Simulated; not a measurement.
**Molecular dynamics, with input and output: Si₂H₅OF (part 1 of 3)**

Si₂H₅OF, computed with RKS PBE0-D4/6-31G.

It belongs to a series of runs on one base structure; here: dynamics from the start.

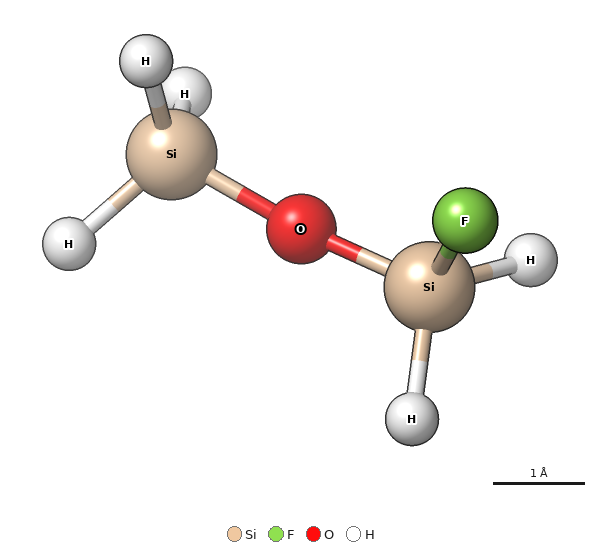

The structure as given in the input (ball-and-stick view, seen at a tilt). Bond lengths as drawn: F–Si 1.69 Å, H–Si 1.50 Å and O–Si 1.66 to 1.69 Å.

## Input
```yaml
crystal:
  periodic: [false, false, false]
  atoms:
    - { symbol: Si, position_ang: [-0.193722, 0.025616, 0.007098] }
    - { symbol: F, position_ang: [-0.11679, 0.079608, 1.697212] }
    - { symbol: O, position_ang: [1.161488, -0.720891, -0.598715] }
    - { symbol: Si, position_ang: [2.618883, -1.514728, -0.93595] }
    - { symbol: H, position_ang: [2.326283, -2.761549, -1.721464] }
    - { symbol: H, position_ang: [3.494962, -0.603155, -1.747827] }
    - { symbol: H, position_ang: [3.313559, -1.874368, 0.346525] }
    - { symbol: H, position_ang: [-0.237293, 1.443155, -0.472363] }
    - { symbol: H, position_ang: [-1.407271, -0.775988, -0.347516] }
basis:
  gaussian: { orbitals: "6-31G" }
hamiltonian:
  xc: pbe0
  dispersion: d4
md:
  timestep: 0.5
  n_steps: 166
  ensemble: nve
  temperature: 300.0
  initial_velocities: maxwell_boltzmann
  seed: 353675
```

Launched with:
```bash
dft run input.yaml --threads 1 --pin off --max-ram 2048MiB --backend cpu --events-out ev --progress --plain --runs-dir out
```

## What the program printed
```
Engine: dft, x86_64-unknown-linux-gnu
Functional definition: PBE0
  parameter a = 0.25
  parameter kappa = 0.804
  parameter beta = 0.06672455060314922
  exchange = (1 - a)*pbe_x(kappa = kappa, mu = beta*pi^2/3) + a*exact_x
  correlation = pbe_c(beta = beta)
647 factors; integrals over basis functions are off by at most 1.6e-4 eV
mean field evaluation 1: about -20582.3607 eV, gradient 5.5e1 eV
mean field evaluation 2: about -20570.9929 eV, gradient 9.5e1 eV
mean field evaluation 4: about -20587.4009 eV, gradient 5.6e0 eV
mean field evaluation 8: about -20587.5034 eV, gradient 5.8e-2 eV
mean field -20587.50342166 eV, -756.5767960349 hartree, gradient 1.8e-5 eV, S^2 0.000000; 0 other end points of the search recorded, 0 dependent functions left out
the calculation of the forces begins
reference -20587.50345326 eV, -756.5767971963 hartree; 25, 25 occupied and 29, 29 virtual orbitals, 647 factors
md step     0: t =     0.00 fs  T =   300.0 K  F+E_penalty+E_count = -20587.64290398 eV  E_kin = 0.271446 eV  conserved = -20587.37145799 eV  (24 SCF iters)
these checks for a lower state are left out or cut short: starts, cluster_reference, orbital_swaps, neighbouring_geometries, increment
647 factors; integrals over basis functions are off by at most 1.6e-4 eV
mean field evaluation 16: about -20587.4452 eV, gradient 5.0e-1 eV
mean field -20587.49994131 eV, -756.5766681345 hartree, gradient 2.1e-5 eV, S^2 0.000000; 0 other end points of the search recorded, 0 dependent functions left out
the calculation of the forces begins
reference -20587.49997292 eV, -756.5766692960 hartree; 25, 25 occupied and 29, 29 virtual orbitals, 647 factors
md step     1: t =     0.50 fs  T =   296.1 K  F+E_penalty+E_count = -20587.63931533 eV  E_kin = 0.267899 eV  conserved = -20587.37141656 eV  (22 SCF iters)
[... from here on the SCF iterations and repeated set-up lines of each step are left out, up to the last step ...]
md step     2: t =     1.00 fs  T =   284.9 K  F+E_penalty+E_count = -20587.62913043 eV  E_kin = 0.257806 eV  conserved = -20587.37132421 eV  (23 SCF iters)
md step     3: t =     1.50 fs  T =   268.1 K  F+E_penalty+E_count = -20587.61376544 eV  E_kin = 0.242569 eV  conserved = -20587.37119634 eV  (23 SCF iters)
md step     4: t =     2.00 fs  T =   247.7 K  F+E_penalty+E_count = -20587.59520121 eV  E_kin = 0.224147 eV  conserved = -20587.37105421 eV  (23 SCF iters)
md step     5: t =     2.50 fs  T =   226.3 K  F+E_penalty+E_count = -20587.57565245 eV  E_kin = 0.204732 eV  conserved = -20587.37092014 eV  (24 SCF iters)
md step     6: t =     3.00 fs  T =   206.0 K  F+E_penalty+E_count = -20587.55721114 eV  E_kin = 0.186396 eV  conserved = -20587.37081546 eV  (23 SCF iters)
md step     7: t =     3.50 fs  T =   188.7 K  F+E_penalty+E_count = -20587.54151907 eV  E_kin = 0.170764 eV  conserved = -20587.37075469 eV  (23 SCF iters)
md step     8: t =     4.00 fs  T =   175.5 K  F+E_penalty+E_count = -20587.52953502 eV  E_kin = 0.158791 eV  conserved = -20587.37074403 eV  (22 SCF iters)
md step     9: t =     4.50 fs  T =   166.5 K  F+E_penalty+E_count = -20587.52143287 eV  E_kin = 0.150652 eV  conserved = -20587.37078068 eV  (22 SCF iters)
md step    10: t =     5.00 fs  T =   161.1 K  F+E_penalty+E_count = -20587.51664270 eV  E_kin = 0.145789 eV  conserved = -20587.37085374 eV  (22 SCF iters)
md step    11: t =     5.50 fs  T =   158.1 K  F+E_penalty+E_count = -20587.51401667 eV  E_kin = 0.143069 eV  conserved = -20587.37094778 eV  (23 SCF iters)
md step    12: t =     6.00 fs  T =   155.9 K  F+E_penalty+E_count = -20587.51207473 eV  E_kin = 0.141030 eV  conserved = -20587.37104510 eV  (23 SCF iters)
md step    13: t =     6.50 fs  T =   152.7 K  F+E_penalty+E_count = -20587.50928290 eV  E_kin = 0.138154 eV  conserved = -20587.37112924 eV  (23 SCF iters)
md step    14: t =     7.00 fs  T =   147.1 K  F+E_penalty+E_count = -20587.50431739 eV  E_kin = 0.133131 eV  conserved = -20587.37118645 eV  (23 SCF iters)
md step    15: t =     7.50 fs  T =   138.2 K  F+E_penalty+E_count = -20587.49628489 eV  E_kin = 0.125078 eV  conserved = -20587.37120707 eV  (23 SCF iters)
md step    16: t =     8.00 fs  T =   125.7 K  F+E_penalty+E_count = -20587.48487926 eV  E_kin = 0.113693 eV  conserved = -20587.37118592 eV  (23 SCF iters)
md step    17: t =     8.50 fs  T =   109.8 K  F+E_penalty+E_count = -20587.47046351 eV  E_kin = 0.099340 eV  conserved = -20587.37112306 eV  (23 SCF iters)
md step    18: t =     9.00 fs  T =    91.8 K  F+E_penalty+E_count = -20587.45406510 eV  E_kin = 0.083041 eV  conserved = -20587.37102452 eV  (23 SCF iters)
md step    19: t =     9.50 fs  T =    73.4 K  F+E_penalty+E_count = -20587.43727388 eV  E_kin = 0.066371 eV  conserved = -20587.37090306 eV  (23 SCF iters)
md step    20: t =    10.00 fs  T =    56.7 K  F+E_penalty+E_count = -20587.42203566 eV  E_kin = 0.051259 eV  conserved = -20587.37077713 eV  (26 SCF iters)
md step    21: t =    10.50 fs  T =    43.9 K  F+E_penalty+E_count = -20587.41035467 eV  E_kin = 0.039685 eV  conserved = -20587.37066919 eV  (23 SCF iters)
md step    22: t =    11.00 fs  T =    36.8 K  F+E_penalty+E_count = -20587.40394080 eV  E_kin = 0.033340 eV  conserved = -20587.37060097 eV  (23 SCF iters)
md step    23: t =    11.50 fs  T =    36.8 K  F+E_penalty+E_count = -20587.40386984 eV  E_kin = 0.033281 eV  conserved = -20587.37058843 eV  (22 SCF iters)
md step    24: t =    12.00 fs  T =    43.9 K  F+E_penalty+E_count = -20587.41033674 eV  E_kin = 0.039700 eV  conserved = -20587.37063698 eV  (21 SCF iters)
md step    25: t =    12.50 fs  T =    57.3 K  F+E_penalty+E_count = -20587.42257346 eV  E_kin = 0.051834 eV  conserved = -20587.37073942 eV  (22 SCF iters)
md step    26: t =    13.00 fs  T =    75.2 K  F+E_penalty+E_count = -20587.43896343 eV  E_kin = 0.068086 eV  conserved = -20587.37087717 eV  (22 SCF iters)
md step    27: t =    13.50 fs  T =    95.4 K  F+E_penalty+E_count = -20587.45733329 eV  E_kin = 0.086309 eV  conserved = -20587.37102432 eV  (22 SCF iters)
md step    28: t =    14.00 fs  T =   115.2 K  F+E_penalty+E_count = -20587.47535562 eV  E_kin = 0.104201 eV  conserved = -20587.37115420 eV  (23 SCF iters)
md step    29: t =    14.50 fs  T =   132.3 K  F+E_penalty+E_count = -20587.49096943 eV  E_kin = 0.119725 eV  conserved = -20587.37124444 eV  (23 SCF iters)
md step    30: t =    15.00 fs  T =   145.3 K  F+E_penalty+E_count = -20587.50273190 eV  E_kin = 0.131451 eV  conserved = -20587.37128130 eV  (22 SCF iters)
md step    31: t =    15.50 fs  T =   153.4 K  F+E_penalty+E_count = -20587.51003660 eV  E_kin = 0.138775 eV  conserved = -20587.37126159 eV  (23 SCF iters)
md step    32: t =    16.00 fs  T =   156.9 K  F+E_penalty+E_count = -20587.51316744 eV  E_kin = 0.141975 eV  conserved = -20587.37119241 eV  (24 SCF iters)
md step    33: t =    16.50 fs  T =   157.0 K  F+E_penalty+E_count = -20587.51318986 eV  E_kin = 0.142101 eV  conserved = -20587.37108936 eV  (23 SCF iters)
md step    34: t =    17.00 fs  T =   155.5 K  F+E_penalty+E_count = -20587.51170701 eV  E_kin = 0.140734 eV  conserved = -20587.37097351 eV  (23 SCF iters)
md step    35: t =    17.50 fs  T =   154.4 K  F+E_penalty+E_count = -20587.51052913 eV  E_kin = 0.139662 eV  conserved = -20587.37086738 eV  (23 SCF iters)
md step    36: t =    18.00 fs  T =   155.3 K  F+E_penalty+E_count = -20587.51131931 eV  E_kin = 0.140528 eV  conserved = -20587.37079110 eV  (23 SCF iters)
md step    37: t =    18.50 fs  T =   159.7 K  F+E_penalty+E_count = -20587.51528031 eV  E_kin = 0.144523 eV  conserved = -20587.37075773 eV  (23 SCF iters)
md step    38: t =    19.00 fs  T =   168.2 K  F+E_penalty+E_count = -20587.52294353 eV  E_kin = 0.152171 eV  conserved = -20587.37077213 eV  (22 SCF iters)
md step    39: t =    19.50 fs  T =   180.4 K  F+E_penalty+E_count = -20587.53409097 eV  E_kin = 0.163261 eV  conserved = -20587.37083029 eV  (22 SCF iters)
md step    40: t =    20.00 fs  T =   195.5 K  F+E_penalty+E_count = -20587.54781559 eV  E_kin = 0.176895 eV  conserved = -20587.37092086 eV  (22 SCF iters)
md step    41: t =    20.50 fs  T =   211.8 K  F+E_penalty+E_count = -20587.56269403 eV  E_kin = 0.191665 eV  conserved = -20587.37102868 eV  (23 SCF iters)
md step    42: t =    21.00 fs  T =   227.5 K  F+E_penalty+E_count = -20587.57702555 eV  E_kin = 0.205888 eV  conserved = -20587.37113766 eV  (23 SCF iters)
md step    43: t =    21.50 fs  T =   240.8 K  F+E_penalty+E_count = -20587.58908947 eV  E_kin = 0.217857 eV  conserved = -20587.37123289 eV  (25 SCF iters)
md step    44: t =    22.00 fs  T =   249.9 K  F+E_penalty+E_count = -20587.59738351 eV  E_kin = 0.226081 eV  conserved = -20587.37130248 eV  (22 SCF iters)
md step    45: t =    22.50 fs  T =   253.6 K  F+E_penalty+E_count = -20587.60081884 eV  E_kin = 0.229481 eV  conserved = -20587.37133804 eV  (23 SCF iters)
md step    46: t =    23.00 fs  T =   251.5 K  F+E_penalty+E_count = -20587.59886068 eV  E_kin = 0.227527 eV  conserved = -20587.37133410 eV  (22 SCF iters)
md step    47: t =    23.50 fs  T =   243.5 K  F+E_penalty+E_count = -20587.59161172 eV  E_kin = 0.220323 eV  conserved = -20587.37128895 eV  (23 SCF iters)
md step    48: t =    24.00 fs  T =   230.6 K  F+E_penalty+E_count = -20587.57983063 eV  E_kin = 0.208624 eV  conserved = -20587.37120630 eV  (23 SCF iters)
md step    49: t =    24.50 fs  T =   214.2 K  F+E_penalty+E_count = -20587.56487138 eV  E_kin = 0.193777 eV  conserved = -20587.37109482 eV  (24 SCF iters)
md step    50: t =    25.00 fs  T =   196.2 K  F+E_penalty+E_count = -20587.54853631 eV  E_kin = 0.177566 eV  conserved = -20587.37097017 eV  (23 SCF iters)
md step    51: t =    25.50 fs  T =   179.0 K  F+E_penalty+E_count = -20587.53283261 eV  E_kin = 0.161982 eV  conserved = -20587.37085100 eV  (24 SCF iters)
md step    52: t =    26.00 fs  T =   164.6 K  F+E_penalty+E_count = -20587.51966242 eV  E_kin = 0.148903 eV  conserved = -20587.37075899 eV  (23 SCF iters)
md step    53: t =    26.50 fs  T =   154.5 K  F+E_penalty+E_count = -20587.51048503 eV  E_kin = 0.139772 eV  conserved = -20587.37071316 eV  (22 SCF iters)
md step    54: t =    27.00 fs  T =   149.5 K  F+E_penalty+E_count = -20587.50602763 eV  E_kin = 0.135304 eV  conserved = -20587.37072370 eV  (22 SCF iters)
md step    55: t =    27.50 fs  T =   149.6 K  F+E_penalty+E_count = -20587.50612377 eV  E_kin = 0.135334 eV  conserved = -20587.37078951 eV  (22 SCF iters)
md step    56: t =    28.00 fs  T =   153.4 K  F+E_penalty+E_count = -20587.50973051 eV  E_kin = 0.138832 eV  conserved = -20587.37089884 eV  (22 SCF iters)
md step    57: t =    28.50 fs  T =   159.3 K  F+E_penalty+E_count = -20587.51512774 eV  E_kin = 0.144099 eV  conserved = -20587.37102889 eV  (23 SCF iters)
md step    58: t =    29.00 fs  T =   164.8 K  F+E_penalty+E_count = -20587.52026747 eV  E_kin = 0.149114 eV  conserved = -20587.37115349 eV  (23 SCF iters)
md step    59: t =    29.50 fs  T =   167.9 K  F+E_penalty+E_count = -20587.52318471 eV  E_kin = 0.151936 eV  conserved = -20587.37124825 eV  (22 SCF iters)
md step    60: t =    30.00 fs  T =   167.0 K  F+E_penalty+E_count = -20587.52238366 eV  E_kin = 0.151089 eV  conserved = -20587.37129469 eV  (24 SCF iters)
md step    61: t =    30.50 fs  T =   161.2 K  F+E_penalty+E_count = -20587.51712494 eV  E_kin = 0.145841 eV  conserved = -20587.37128435 eV  (23 SCF iters)
md step    62: t =    31.00 fs  T =   150.7 K  F+E_penalty+E_count = -20587.50756253 eV  E_kin = 0.136343 eV  conserved = -20587.37121924 eV  (23 SCF iters)
md step    63: t =    31.50 fs  T =   136.6 K  F+E_penalty+E_count = -20587.49471560 eV  E_kin = 0.123604 eV  conserved = -20587.37111111 eV  (23 SCF iters)
md step    64: t =    32.00 fs  T =   120.8 K  F+E_penalty+E_count = -20587.48028562 eV  E_kin = 0.109307 eV  conserved = -20587.37097891 eV  (24 SCF iters)
md step    65: t =    32.50 fs  T =   105.6 K  F+E_penalty+E_count = -20587.46635478 eV  E_kin = 0.095509 eV  conserved = -20587.37084589 eV  (25 SCF iters)
md step    66: t =    33.00 fs  T =    93.1 K  F+E_penalty+E_count = -20587.45501891 eV  E_kin = 0.084283 eV  conserved = -20587.37073542 eV  (22 SCF iters)
md step    67: t =    33.50 fs  T =    85.5 K  F+E_penalty+E_count = -20587.44802168 eV  E_kin = 0.077356 eV  conserved = -20587.37066610 eV  (22 SCF iters)
md step    68: t =    34.00 fs  T =    83.8 K  F+E_penalty+E_count = -20587.44646016 eV  E_kin = 0.075812 eV  conserved = -20587.37064857 eV  (22 SCF iters)
md step    69: t =    34.50 fs  T =    88.3 K  F+E_penalty+E_count = -20587.45061508 eV  E_kin = 0.079931 eV  conserved = -20587.37068388 eV  (22 SCF iters)
md step    70: t =    35.00 fs  T =    98.5 K  F+E_penalty+E_count = -20587.45993169 eV  E_kin = 0.089168 eV  conserved = -20587.37076393 eV  (22 SCF iters)
md step    71: t =    35.50 fs  T =   113.0 K  F+E_penalty+E_count = -20587.47314334 eV  E_kin = 0.102269 eV  conserved = -20587.37087424 eV  (22 SCF iters)
md step    72: t =    36.00 fs  T =   129.9 K  F+E_penalty+E_count = -20587.48849901 eV  E_kin = 0.117502 eV  conserved = -20587.37099751 eV  (23 SCF iters)
md step    73: t =    36.50 fs  T =   146.9 K  F+E_penalty+E_count = -20587.50404082 eV  E_kin = 0.132925 eV  conserved = -20587.37111558 eV  (23 SCF iters)
md step    74: t =    37.00 fs  T =   162.1 K  F+E_penalty+E_count = -20587.51788617 eV  E_kin = 0.146672 eV  conserved = -20587.37121367 eV  (23 SCF iters)
md step    75: t =    37.50 fs  T =   173.7 K  F+E_penalty+E_count = -20587.52847196 eV  E_kin = 0.157192 eV  conserved = -20587.37128021 eV  (23 SCF iters)
md step    76: t =    38.00 fs  T =   180.6 K  F+E_penalty+E_count = -20587.53474605 eV  E_kin = 0.163439 eV  conserved = -20587.37130707 eV  (24 SCF iters)
md step    77: t =    38.50 fs  T =   182.4 K  F+E_penalty+E_count = -20587.53629710 eV  E_kin = 0.165007 eV  conserved = -20587.37129014 eV  (23 SCF iters)
md step    78: t =    39.00 fs  T =   179.2 K  F+E_penalty+E_count = -20587.53341691 eV  E_kin = 0.162186 eV  conserved = -20587.37123065 eV  (23 SCF iters)
md step    79: t =    39.50 fs  T =   172.4 K  F+E_penalty+E_count = -20587.52708190 eV  E_kin = 0.155948 eV  conserved = -20587.37113413 eV  (22 SCF iters)
md step    80: t =    40.00 fs  T =   163.4 K  F+E_penalty+E_count = -20587.51884746 eV  E_kin = 0.147833 eV  conserved = -20587.37101438 eV  (23 SCF iters)
md step    81: t =    40.50 fs  T =   154.4 K  F+E_penalty+E_count = -20587.51063420 eV  E_kin = 0.139744 eV  conserved = -20587.37089008 eV  (23 SCF iters)
md step    82: t =    41.00 fs  T =   147.7 K  F+E_penalty+E_count = -20587.50442428 eV  E_kin = 0.133641 eV  conserved = -20587.37078361 eV  (23 SCF iters)
md step    83: t =    41.50 fs  T =   145.0 K  F+E_penalty+E_count = -20587.50190113 eV  E_kin = 0.131184 eV  conserved = -20587.37071762 eV  (22 SCF iters)
md step    84: t =    42.00 fs  T =   147.4 K  F+E_penalty+E_count = -20587.50409932 eV  E_kin = 0.133391 eV  conserved = -20587.37070822 eV  (22 SCF iters)
md step    85: t =    42.50 fs  T =   155.2 K  F+E_penalty+E_count = -20587.51115415 eV  E_kin = 0.140393 eV  conserved = -20587.37076083 eV  (22 SCF iters)
md step    86: t =    43.00 fs  T =   167.3 K  F+E_penalty+E_count = -20587.52222276 eV  E_kin = 0.151355 eV  conserved = -20587.37086770 eV  (23 SCF iters)
md step    87: t =    43.50 fs  T =   181.9 K  F+E_penalty+E_count = -20587.53561160 eV  E_kin = 0.164603 eV  conserved = -20587.37100855 eV  (23 SCF iters)
md step    88: t =    44.00 fs  T =   196.7 K  F+E_penalty+E_count = -20587.54909131 eV  E_kin = 0.177935 eV  conserved = -20587.37115609 eV  (25 SCF iters)
md step    89: t =    44.50 fs  T =   208.9 K  F+E_penalty+E_count = -20587.56032472 eV  E_kin = 0.189043 eV  conserved = -20587.37128181 eV  (23 SCF iters)
md step    90: t =    45.00 fs  T =   216.6 K  F+E_penalty+E_count = -20587.56731348 eV  E_kin = 0.195951 eV  conserved = -20587.37136215 eV  (23 SCF iters)
md step    91: t =    45.50 fs  T =   218.1 K  F+E_penalty+E_count = -20587.56876872 eV  E_kin = 0.197386 eV  conserved = -20587.37138311 eV  (23 SCF iters)
md step    92: t =    46.00 fs  T =   213.3 K  F+E_penalty+E_count = -20587.56433633 eV  E_kin = 0.192995 eV  conserved = -20587.37134172 eV  (23 SCF iters)
md step    93: t =    46.50 fs  T =   202.7 K  F+E_penalty+E_count = -20587.55464442 eV  E_kin = 0.183398 eV  conserved = -20587.37124663 eV  (23 SCF iters)
md step    94: t =    47.00 fs  T =   187.9 K  F+E_penalty+E_count = -20587.54117095 eV  E_kin = 0.170055 eV  conserved = -20587.37111578 eV  (23 SCF iters)
```

Run time: the PBE0-D4/6-31G dynamics run behind this (9 atoms in its input) took 4.1 min (wall time) on one thread of Intel Xeon 6975P-C (Granite Rapids), with a peak memory of 0.14 GiB. The host was shared, so the time is rough. The program was a development build.
